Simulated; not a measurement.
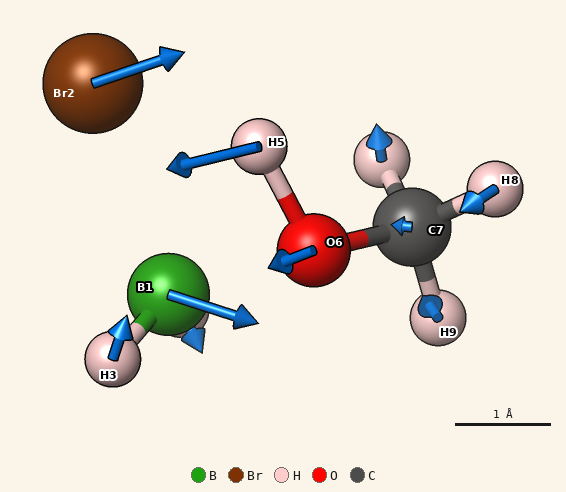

This is a saddle-point search of CH$_{6}$BBrO (coarse preliminary run). The starting structure is drawn; blue arrows show the displacements, 5 times their true length. The two geometries are superimposed by the best rigid fit.

The picture is a ball-and-stick view, seen at a tilt.

The reaction that was planned forms B1–O6, Br2–H5 and breaks B1–Br2, H5–O6 (atoms numbered from 1 in input order).

Computed with RKS PBE0-D4/def2-SVP.

**What happened in the run?**

The search converged after 17 steps with a largest force component of 0.0023 eV/Å and a curvature of −8.54 eV/Å² along the mode that it followed. The atom that moves furthest after the best rigid fit is an H atom (0.25 Å). By element the largest moves are H 0.25 Å, Br 0.21 Å, B 0.21 Å, O 0.13 Å, C 0.05 Å. Near-neighbour distances that change, for instance: Br–H 1.992 → 1.637 Å, B–O 1.746 → 1.453 Å, B–C 2.671 → 2.470 Å, Br–O 2.940 → 2.767 Å. New bonds form: Br–H (1.99 → 1.64 Å), B–O (1.75 → 1.45 Å). Among the angles between lasting bonds that change: H–B–H 129.0° → 124.3°.

Time and hardware: the run behind this (10 atoms in its input) took 65 s (wall time) on 4 threads (processor not recorded). The program was a development build.
